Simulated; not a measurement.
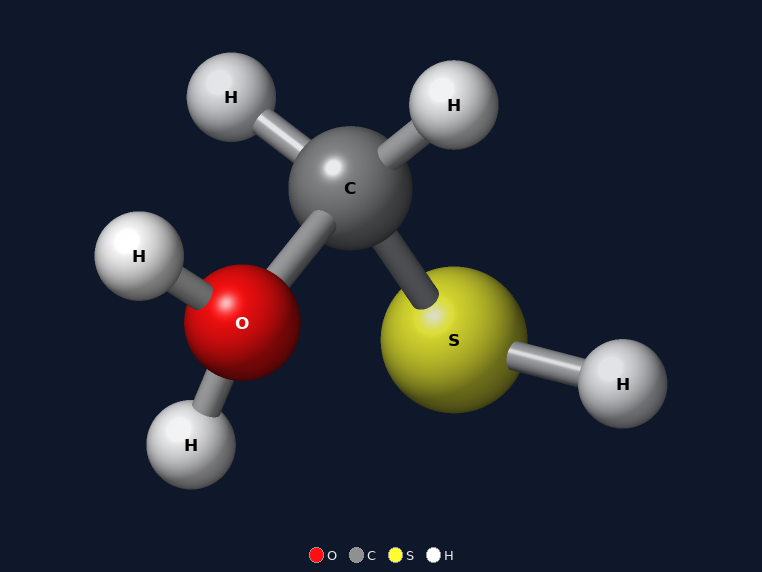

Charge +1, singlet. Computed geometry: PBE0-D4/def2-TZVP optimisation. No frequency run is at hand to confirm it as a minimum. Properties computed with RKS B3LYP-D4/def2-TZVPP.

Computed properties:

The species is CH5OS(+).
- dispersion correction: −14.7 kJ/mol

The B3LYP-D4/def2-TZVPP run behind this (8 atoms in its input) took 3.7 s on 2 threads of Intel Xeon Platinum 8259CL. The host was shared, and the program was a development build.
